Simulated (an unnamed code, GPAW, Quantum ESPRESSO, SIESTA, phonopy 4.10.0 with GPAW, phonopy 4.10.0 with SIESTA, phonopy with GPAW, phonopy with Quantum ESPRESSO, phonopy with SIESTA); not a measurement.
# MgSi3 (Pm-3m): frozen phonons in the unit cell, part 2 of 2

Wanted: relaxed cell and Γ modes of MgSi3 (Pm-3m), from more than one program.

Quantum ESPRESSO 7.5; DFT LDA, scalar-relativistic, plane waves, PseudoDojo norm-conserving pseudopotentials (first level; the others are named where they enter).

So far, highest optical zone-centre mode (no LO-TO term) (cm⁻¹): step 5 (from forces to phonons, Quantum ESPRESSO LDA (own cell)) 314.

The structure was built from a prototype and need not be the compound's stable phase.

**7. Forces on displaced atoms, SIESTA LDA SZP (own cell)**

Level of this step: DFT LDA, numerical atomic orbitals (SZP), PseudoDojo norm-conserving pseudopotentials converted to PSML (SIESTA).

forces.py reads:

```python
import os
import numpy as np
from ase.io import read, write
from ase.units import Rydberg
from ase.calculators.siesta import Siesta
from ase.calculators.siesta.parameters import Species
from glob import glob

def calculator(label):
    return Siesta(label='siesta', directory=label, command='mpirun -n 4 siesta < PREFIX.fdf > PREFIX.out', xc='PW92', basis_set='SZP',
                  energy_shift=0.005 * Rydberg, mesh_cutoff=800 * Rydberg, spin='non-polarized', pseudo_path=os.path.abspath('pseudo'), symlink_pseudos=True,
                  species=[Species(symbol=e, basis_set='SZP', pseudopotential=e + '.psml') for e in ['Mg', 'Si']],
                  fdf_arguments={'kgrid.MonkhorstPack': ['10 0 0 0.0', '0 10 0 0.0', '0 0 10 0.0'], 'SCF.DM.Tolerance': 1e-6, 'MaxSCFIterations': 200, 'SCF.MustConverge': True,
                                 'ElectronicTemperature': '0.1 eV', 'SCF.Mixer.Weight': 0.2, 'SCF.Mixer.History': 8, 'Diag.ParallelOverK': True,
                                 'Grid.CellSampling': ['0.5 0.5 0.0', '0.5 0.0 0.5', '0.0 0.5 0.5']})

forces = []
for name in sorted(glob('POSCAR-*')):
    atoms = read(name, format='vasp')
    atoms.calc = calculator(name.replace('POSCAR', 'disp'))
    forces.append(atoms.get_forces())
    print(name, 'energy', round(atoms.get_potential_energy(), 6), 'eV  largest force', round(float(abs(forces[-1]).max()), 5), 'eV/A', flush=True)
np.save('forces.npy', np.array(forces))
```

POSCAR reads:

```
Mg Si
 1.0000000000000000
     3.9975922999999987    0.0000000000000000    0.0000000000000000
     0.0000000000000000    3.9975922999999987    0.0000000000000000
     0.0000000000000000    0.0000000000000000    3.9975922999999987
 Mg  Si 
   1   3
Direct
  0.0000000000000000  0.0000000000000000  0.0000000000000000
  0.0000000000000000  0.4999999999999999  0.4999999999999999
  0.4999999999999999  0.0000000000000000  0.4999999999999999
  0.4999999999999999  0.4999999999999999  0.0000000000000000
```

displace.py reads:

```python
import phonopy
from phonopy.interface.calculator import read_crystal_structure, write_supercells_with_displacements

cell, info = read_crystal_structure('POSCAR', interface_mode='vasp')
ph = phonopy.Phonopy(cell, supercell_matrix=[1, 1, 1], primitive_matrix='P')
ph.generate_displacements(distance=0.03)
write_supercells_with_displacements('vasp', ph.supercell, ph.supercells_with_displacements)
ph.save('phonopy_disp.yaml')
print(len(ph.supercells_with_displacements), 'displaced supercells of', len(ph.supercell), 'atoms')
```

Started as:

```sh
python displace.py
python forces.py
```

Output:

```text
POSCAR-001 energy -1958.445176 eV  largest force 0.16235 eV/A
POSCAR-002 energy -1958.447241 eV  largest force 0.0717 eV/A
```

Numbers from this step:

| Item | Value |
| --- | --- |
| net force left over, by displaced cell | 9.00e-5, 2.00e-5 eV/Å |

The largest force components lie between 0.072 and 0.16 eV/Å.

**8. Force constants by phonopy, SIESTA LDA SZP (own cell)**

phonons.py reads:

```python
import numpy as np
import phonopy

ph = phonopy.load('phonopy_disp.yaml', produce_fc=False, is_nac=False)
f = np.load('forces.npy')
ph.forces = f - f.mean(axis=1, keepdims=True)
ph.produce_force_constants()
ph.symmetrize_force_constants()
ph.run_qpoints([[0, 0, 0]])
print('THz', np.round(ph.qpoints.frequencies[0], 3))
ph.set_irreps([0, 0, 0], degeneracy_tolerance=0.05)
ph.show_irreps()
```

Started as:

```sh
python phonons.py
```

Output:

```text
THz [-2.966 -2.966 -2.966  0.     0.     0.     3.62   3.62   3.62   9.563
  9.563  9.563]

-------------------------------
  Irreducible representations
-------------------------------
q-point: [0. 0. 0.]
Point group: m-3m
Point group at q-point: m-3m

Original rotation matrices:

     1         2         3         4         5         6
 --------  --------  --------  --------  --------  --------
  1  0  0  -1  0  0   0 -1  0   0  1  0  -1  0  0   1  0  0
  0  1  0   0 -1  0   1  0  0  -1  0  0   0 -1  0   0  1  0
  0  0  1   0  0 -1   0  0  1   0  0 -1   0  0  1   0  0 -1

     7         8         9        10        11        12
 --------  --------  --------  --------  --------  --------
  0  1  0   0 -1  0   1  0  0  -1  0  0   0 -1  0   0  1  0
 -1  0  0   1  0  0   0 -1  0   0  1  0  -1  0  0   1  0  0
  0  0  1   0  0 -1   0  0 -1   0  0  1   0  0 -1   0  0  1

    13        14        15        16        17        18
 --------  --------  --------  --------  --------  --------
 -1  0  0   1  0  0   0  1  0   0 -1  0   0  0  1   0  0 -1
  0  1  0   0 -1  0   1  0  0  -1  0  0   1  0  0  -1  0  0
  0  0 -1   0  0  1   0  0 -1   0  0  1   0  1  0   0 -1  0

    19        20        21        22        23        24
 --------  --------  --------  --------  --------  --------
  0  0  1   0  0 -1   0  0  1   0  0 -1   0  0  1   0  0 -1
  0 -1  0   0  1  0  -1  0  0   1  0  0   0  1  0   0 -1  0
  1  0  0  -1  0  0   0 -1  0   0  1  0  -1  0  0   1  0  0

    25        26        27        28        29        30
 --------  --------  --------  --------  --------  --------
  0  0 -1   0  0  1   0  0 -1   0  0  1   0  0 -1   0  0  1
  1  0  0  -1  0  0   0 -1  0   0  1  0  -1  0  0   1  0  0
  0 -1  0   0  1  0  -1  0  0   1  0  0   0  1  0   0 -1  0

    31        32        33        34        35        36
 --------  --------  --------  --------  --------  --------
  0  0 -1   0  0  1   0  1  0   0 -1  0   1  0  0  -1  0  0
[...]
37        38        39        40        41        42
 --------  --------  --------  --------  --------  --------
[...]
43        44        45        46        47        48
 --------  --------  --------  --------  --------  --------
[...]
Transformation matrix:

 1.000  0.000  0.000
 0.000  1.000  0.000
 0.000  0.000  1.000

Rotation matrices after transformation matrix:

     E         i        C4        S4       C4^2       sgh
 --------  --------  --------  --------  --------  --------
[...]
C4        S4       C4^2       sgh       C2        sgd
 --------  --------  --------  --------  --------  --------
[...]
C4^2       sgh       C2        sgd       C3        S6
 --------  --------  --------  --------  --------  --------
[...]
C2        sgd       C3        S6        C4        S4
 --------  --------  --------  --------  --------  --------
[...]
C3        S6        C2        sgd       C3        S6
 --------  --------  --------  --------  --------  --------
[...]
C4        S4        C3        S6        C4        S4
 --------  --------  --------  --------  --------  --------
[...]
0  1  0   0 -1  0   0  0  1   0  0 -1   0  0  1   0  0 -1
  1  0  0  -1  0  0   1  0  0  -1  0  0   0 -1  0   0  1  0

    C3        S6        C2        sgd       C3        S6
 --------  --------  --------  --------  --------  --------
  0 -1  0   0  1  0  -1  0  0   1  0  0   0 -1  0   0  1  0
  0  0  1   0  0 -1   0  0  1   0  0 -1   0  0 -1   0  0  1
 -1  0  0   1  0  0   0  1  0   0 -1  0   1  0  0  -1  0  0

    C2        sgd       C3        S6        C4        S4
 --------  --------  --------  --------  --------  --------
 -1  0  0   1  0  0   0  1  0   0 -1  0   1  0  0  -1  0  0
  0  0 -1   0  0  1   0  0 -1   0  0  1   0  0 -1   0  0  1
  0 -1  0   0  1  0  -1  0  0   1  0  0   0  1  0   0 -1  0

Character table:

  1 (  -2.966): T1u
    ( 3,   0.0) ( 3, 180.0) ( 1,   0.0) ( 1, 180.0) ( 1, 180.0) ( 1,   0.0)
    ( 1,   0.0) ( 1, 180.0) ( 1, 180.0) ( 1,   0.0) ( 1, 180.0) ( 1,   0.0)
    ( 1, 180.0) ( 1,   0.0) ( 1, 180.0) ( 1,   0.0) ( 0,   0.0) ( 0,   0.0)
    ( 1, 180.0) ( 1,   0.0) ( 0,   0.0) ( 0,   0.0) ( 1,   0.0) ( 1, 180.0)
    ( 0,   0.0) ( 0,   0.0) ( 1, 180.0) ( 1,   0.0) ( 0,   0.0) ( 0,   0.0)
    ( 1,   0.0) ( 1, 180.0) ( 0,   0.0) ( 0,   0.0) ( 1,   0.0) ( 1, 180.0)
    ( 0,   0.0) ( 0,   0.0) ( 1, 180.0) ( 1,   0.0) ( 0,   0.0) ( 0,   0.0)
    ( 1, 180.0) ( 1,   0.0) ( 0,   0.0) ( 0,   0.0) ( 1,   0.0) ( 1, 180.0)

  4 (  -0.000): T1u
    ( 3,   0.0) ( 3, 180.0) ( 1,   0.0) ( 1, 180.0) ( 1, 180.0) ( 1,   0.0)
    ( 1,   0.0) ( 1, 180.0) ( 1, 180.0) ( 1,   0.0) ( 1, 180.0) ( 1,   0.0)
    ( 1, 180.0) ( 1,   0.0) ( 1, 180.0) ( 1,   0.0) ( 0,   0.0) ( 0,   0.0)
    ( 1, 180.0) ( 1,   0.0) ( 0,   0.0) ( 0,   0.0) ( 1,   0.0) ( 1, 180.0)
    ( 0,   0.0) ( 0,   0.0) ( 1, 180.0) ( 1,   0.0) ( 0,   0.0) ( 0,   0.0)
    ( 1,   0.0) ( 1, 180.0) ( 0,   0.0) ( 0,   0.0) ( 1,   0.0) ( 1, 180.0)
    ( 0,   0.0) ( 0,   0.0) ( 1, 180.0) ( 1,   0.0) ( 0,   0.0) ( 0,   0.0)
    ( 1, 180.0) ( 1,   0.0) ( 0,   0.0) ( 0,   0.0) ( 1,   0.0) ( 1, 180.0)

  7 (   3.620): T2u
[...]
10 (   9.563): T1u
    ( 3,   0.0) ( 3, 180.0) ( 1,   0.0) ( 1, 180.0) ( 1, 180.0) ( 1,   0.0)
    ( 1,   0.0) ( 1, 180.0) ( 1, 180.0) ( 1,   0.0) ( 1, 180.0) ( 1,   0.0)
    ( 1, 180.0) ( 1,   0.0) ( 1, 180.0) ( 1,   0.0) ( 0,   0.0) ( 0,   0.0)
    ( 1, 180.0) ( 1,   0.0) ( 0,   0.0) ( 0,   0.0) ( 1,   0.0) ( 1, 180.0)
    ( 0,   0.0) ( 0,   0.0) ( 1, 180.0) ( 1,   0.0) ( 0,   0.0) ( 0,   0.0)
    ( 1,   0.0) ( 1, 180.0) ( 0,   0.0) ( 0,   0.0) ( 1,   0.0) ( 1, 180.0)
    ( 0,   0.0) ( 0,   0.0) ( 1, 180.0) ( 1,   0.0) ( 0,   0.0) ( 0,   0.0)
    ( 1, 180.0) ( 1,   0.0) ( 0,   0.0) ( 0,   0.0) ( 1,   0.0) ( 1, 180.0)
```

Numbers from this step:

- highest optical zone-centre mode (no LO-TO term): 319.0 cm⁻¹
- lowest optical zone-centre mode: -98.95 cm⁻¹

No LO-TO term; unit eigenvectors of the mass-weighted matrix. The modes at Γ (shares of kinetic energy by element, %) (negative means imaginary):

| mode | frequency (cm⁻¹) | symmetry | Mg % | Si % |
| --- | --- | --- | --- | --- |
| 1 | -99.0 | T1u | 17 | 83 |
| 2 | -99.0 | T1u | 17 | 83 |
| 3 | -99.0 | T1u | 17 | 83 |
| 4 | 0.0 | T1u | 22 | 78 |
| 5 | 0.0 | T1u | 22 | 78 |
| 6 | 0.0 | T1u | 22 | 78 |
| 7 | 120.8 | T2u | 0 | 100 |
| 8 | 120.8 | T2u | 0 | 100 |
| 9 | 120.8 | T2u | 0 | 100 |
| 10 | 319.0 | T1u | 61 | 39 |
| 11 | 319.0 | T1u | 61 | 39 |
| 12 | 319.0 | T1u | 61 | 39 |

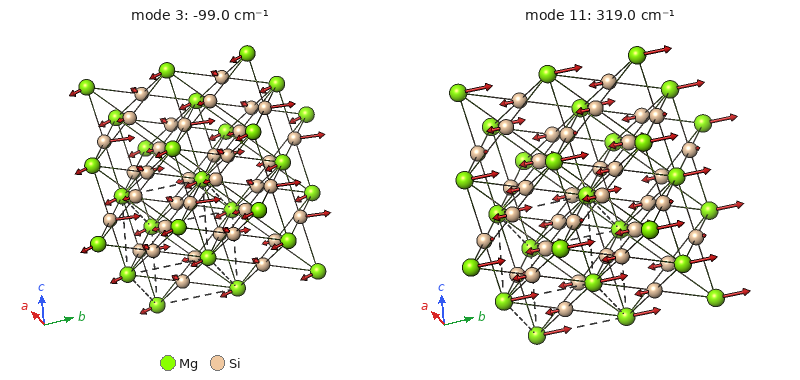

Displacement patterns of modes 3 and 11 at Γ; arrows are exaggerated. 2×2×2 cells are drawn. Some periodic images of atoms are drawn too.

The highest optical mode goes from 314 cm⁻¹ in the first level to 319 cm⁻¹, in a cell 5.2 % larger.

**9. Side by side: Quantum ESPRESSO LDA PseudoDojo 76 (own cell) and SIESTA LDA SZP (own cell)**

Both runs label their modes, so like is set beside like.

Worked out from the results:

- root-mean-square difference: 19.23 cm⁻¹
- largest difference: 29.6 cm⁻¹

Optical modes, paired by symmetry label. Frequencies side by side, by row:

| q (reciprocal lattice) | mode | Quantum ESPRESSO LDA PseudoDojo 76 (own cell) (cm⁻¹) | SIESTA LDA SZP (own cell) (cm⁻¹) |
| --- | --- | --- | --- |
| 0 0 0 | 1 | -128.6 | -98.95 |
| 0 0 0 | 2 | -128.6 | -98.95 |
| 0 0 0 | 3 | -128.6 | -98.95 |
| 0 0 0 | 7 | 135.3 | 120.8 |
| 0 0 0 | 8 | 135.3 | 120.8 |
| 0 0 0 | 9 | 135.3 | 120.8 |
| 0 0 0 | 10 | 314.2 | 319 |
| 0 0 0 | 11 | 314.2 | 319 |
| 0 0 0 | 12 | 314.2 | 319 |

The largest difference on the solved modes is 29.6 cm⁻¹, 9.4 % of the first level's highest frequency, on a mode that goes from 129i to 99i cm⁻¹.

**10. Forces on displaced atoms, GPAW LDA szp(dzp)**

Atomic orbitals (szp(dzp)) on a grid make a smaller and less complete basis than plane waves.

This step: DFT LDA, scalar-relativistic, numerical atomic orbitals (szp(dzp)), GPAW PAW setups (GPAW 26.7.0).

forces.py reads:

```python
import os
import numpy as np
from ase.io import read, write
from gpaw import GPAW, FermiDirac
from glob import glob
from ase.parallel import parprint, world

def calculator(label):
    return GPAW(mode='lcao', basis='szp(dzp)', h=0.14, xc='LDA', kpts={'size': (10, 10, 10), 'gamma': True},
                occupations=FermiDirac(0.1), convergence={'density': 1e-7}, maxiter=200, txt=label + '.txt')

forces = []
for name in sorted(glob('POSCAR-*')):
    atoms = read(name, format='vasp')
    atoms.calc = calculator(name.replace('POSCAR', 'disp'))
    forces.append(atoms.get_forces())
    parprint(name, 'energy', round(atoms.get_potential_energy(), 6), 'eV  largest force', round(float(abs(forces[-1]).max()), 5), 'eV/A', flush=True)
if world.rank == 0:
    np.save('forces.npy', np.array(forces))
```

POSCAR reads:

```
Mg Si
 1.0000000000000000
     3.9310825999999977    0.0000000000000000    0.0000000000000000
     0.0000000000000000    3.9310825999999977    0.0000000000000000
     0.0000000000000000    0.0000000000000000    3.9310825999999977
 Mg  Si 
   1   3
Direct
  0.0000000000000000  0.0000000000000000  0.0000000000000000
  0.0000000000000000  0.5000000000000000  0.5000000000000000
  0.5000000000000000  0.0000000000000000  0.5000000000000000
  0.5000000000000000  0.5000000000000000  0.0000000000000000
```

displace.py is that of step 7.

Started as:

```sh
python displace.py
mpirun -n 4 gpaw python forces.py
```

Output:

```text
POSCAR-001 energy -17.51068 eV  largest force 0.1522 eV/A
POSCAR-002 energy -17.512716 eV  largest force 0.06934 eV/A
```

Worked out from the results:

```
net force left over, by displaced cell : 0.00162, 0.00366 eV/Å
```

The largest force components lie between 0.069 and 0.15 eV/Å.

**11. From forces to phonons, GPAW LDA szp(dzp)**

phonons.py is that of step 8.

Started as:

```sh
python phonons.py
```

Output:

```text
THz [-3.631 -3.631 -3.631 -0.     0.     0.     3.001  3.001  3.001  9.356
  9.356  9.356]

-------------------------------
  Irreducible representations
-------------------------------
q-point: [0. 0. 0.]
Point group: m-3m
Point group at q-point: m-3m

Original rotation matrices:

     1         2         3         4         5         6
 --------  --------  --------  --------  --------  --------
  1  0  0  -1  0  0   0 -1  0   0  1  0  -1  0  0   1  0  0
  0  1  0   0 -1  0   1  0  0  -1  0  0   0 -1  0   0  1  0
  0  0  1   0  0 -1   0  0  1   0  0 -1   0  0  1   0  0 -1

     7         8         9        10        11        12
 --------  --------  --------  --------  --------  --------
[...]
13        14        15        16        17        18
 --------  --------  --------  --------  --------  --------
[...]
37        38        39        40        41        42
[...]
43        44        45        46        47        48
[...]
Transformation matrix:

 1.000  0.000  0.000
 0.000  1.000  0.000
 0.000  0.000  1.000
[...]
C4^2       sgh       C2        sgd       C3        S6
[...]
C2        sgd       C3        S6        C4        S4
[...]
C3        S6        C2        sgd       C3        S6
[...]
C4        S4        C3        S6        C4        S4
[...]
C3        S6        C2        sgd       C3        S6
 --------  --------  --------  --------  --------  --------
[...]
C2        sgd       C3        S6        C4        S4
 --------  --------  --------  --------  --------  --------
[...]
0  0 -1   0  0  1   0  0 -1   0  0  1   0  0 -1   0  0  1
  0 -1  0   0  1  0  -1  0  0   1  0  0   0  1  0   0 -1  0

Character table:

  1 (  -3.631): T1u
    ( 3,   0.0) ( 3, 180.0) ( 1,   0.0) ( 1, 180.0) ( 1, 180.0) ( 1,   0.0)
    ( 1,   0.0) ( 1, 180.0) ( 1, 180.0) ( 1,   0.0) ( 1, 180.0) ( 1,   0.0)
    ( 1, 180.0) ( 1,   0.0) ( 1, 180.0) ( 1,   0.0) ( 0,   0.0) ( 0,   0.0)
[...]
4 (  -0.000): T1u
[...]
7 (   3.001): T2u
[...]
10 (   9.356): T1u
[...]
( 0,   0.0) ( 0,   0.0) ( 1, 180.0) ( 1,   0.0) ( 0,   0.0) ( 0,   0.0)
    ( 1, 180.0) ( 1,   0.0) ( 0,   0.0) ( 0,   0.0) ( 1,   0.0) ( 1, 180.0)
```

Numbers from this step:

```yaml
highest_optical_zone_centre_mode_no_lo_to_term: 312.1 cm⁻¹
lowest_optical_zone_centre_mode: -121.1 cm⁻¹
```

No LO-TO term; unit eigenvectors of the mass-weighted matrix. The modes at Γ (shares of kinetic energy by element, %) (negative means imaginary):

| mode | frequency (cm⁻¹) | symmetry | Mg % | Si % |
| --- | --- | --- | --- | --- |
| 1 | -121.1 | T1u | 17 | 83 |
| 2 | -121.1 | T1u | 17 | 83 |
| 3 | -121.1 | T1u | 17 | 83 |
| 4 | 0.0 | T1u | 22 | 78 |
| 5 | 0.0 | T1u | 22 | 78 |
| 6 | 0.0 | T1u | 22 | 78 |
| 7 | 100.1 | T2u | 0 | 100 |
| 8 | 100.1 | T2u | 0 | 100 |
| 9 | 100.1 | T2u | 0 | 100 |
| 10 | 312.1 | T1u | 61 | 39 |
| 11 | 312.1 | T1u | 61 | 39 |
| 12 | 312.1 | T1u | 61 | 39 |

The highest optical mode goes from 314.2 cm⁻¹ in the first level to 312.1 cm⁻¹ in the same cell.

**12. The two compared: Quantum ESPRESSO LDA PseudoDojo 76 (own cell) and GPAW LDA szp(dzp)**

Numbers from this step:

| Property | Result |
| --- | --- |
| root-mean-square difference | 20.78 cm⁻¹ |
| largest difference | 35.15 cm⁻¹ |

Optical modes, paired by symmetry label. Frequencies side by side, by row:

| q (reciprocal lattice) | mode | Quantum ESPRESSO LDA PseudoDojo 76 (own cell) (cm⁻¹) | GPAW LDA szp(dzp) (cm⁻¹) |
| --- | --- | --- | --- |
| 0 0 0 | 1 | -128.6 | -121.1 |
| 0 0 0 | 2 | -128.6 | -121.1 |
| 0 0 0 | 3 | -128.6 | -121.1 |
| 0 0 0 | 7 | 135.3 | 100.1 |
| 0 0 0 | 8 | 135.3 | 100.1 |
| 0 0 0 | 9 | 135.3 | 100.1 |
| 0 0 0 | 10 | 314.2 | 312.1 |
| 0 0 0 | 11 | 314.2 | 312.1 |
| 0 0 0 | 12 | 314.2 | 312.1 |

The largest difference on the solved modes is 35.1 cm⁻¹, 11 % of the first level's highest frequency, on a mode that goes from 135 to 100 cm⁻¹.

**13. The ladder**

Results are set side by side.

Optical modes at the zone centre, no LO-TO term. Levels:

| level | volume (Å³/atom) | highest (cm⁻¹) | median (cm⁻¹) | lowest optical (cm⁻¹) | imaginary modes |
| --- | --- | --- | --- | --- | --- |
| Quantum ESPRESSO LDA PseudoDojo 76 (own cell) | 15.19 | 314.2 | 135.3 | -128.6 | 3 |
| SIESTA LDA SZP (own cell) | 15.97 | 319 | 120.8 | -99 | 3 |
| GPAW LDA szp(dzp) | 15.19 | 312.1 | 100.1 | -121.1 | 3 |

The highest mode spans 312.1 to 319.0 cm⁻¹ over the rows.

**14. What came out**

- space group after relaxation: Pm-3m
- highest and lowest optical mode, Quantum ESPRESSO LDA PseudoDojo 76 (own cell): 314 and -129 cm⁻¹
- highest and lowest optical mode, SIESTA LDA SZP (own cell): 319 and -99 cm⁻¹
- highest and lowest optical mode, GPAW LDA szp(dzp): 312 and -121 cm⁻¹
- highest optical zone-centre mode (no LO-TO term) (first level): 314.2 cm⁻¹

In words: With Quantum ESPRESSO LDA the optical modes of MgSi3 at the zone centre run from 129i to 314 cm⁻¹, so the structure is a saddle point at this level. In the first level's cell, GPAW LDA szp(dzp) misses Quantum ESPRESSO LDA PseudoDojo 76 by 6.6 % of its highest frequency (root mean square). Each in its own relaxed cell, SIESTA LDA SZP misses Quantum ESPRESSO LDA PseudoDojo 76 by 6.1 % of its highest frequency (root mean square). SIESTA LDA SZP (own cell) and GPAW LDA szp(dzp) stand 5.7 % apart by the same measure. Imaginary modes count as negative numbers here; near zero a small change of the force constants moves a frequency far, so these shares overstate differences in soft modes and another measure could rank the levels otherwise. Every level has imaginary modes at the zone centre, so this structure is a saddle point. These are harmonic frequencies at zero temperature: anharmonic shifts and linewidths and thermal expansion are left out. In a metal the frequencies hang on the k mesh and the smearing, most of all near Kohn anomalies. The unnamed code's run uses PAW files made for PBE under another functional. The structure is a hypothetical one, built on a prototype. The electrons are smeared by 0.1 eV in the forces, which acts like an electron temperature; in a metal or semimetal, modes can move by several per cent with it and with the k mesh.

[Host names and launcher messages were left out of these logs when they were recorded.]

[Logs are printed without paths, hosts, clocks, repeated set-up lines and the standing remarks that a program may print on its own settings, such as how far it seeks lower states.]

[Hosts, paths, dates, database ids (printed as entryN), source tags and the programs' standing remarks are cut or masked in the printed files.]
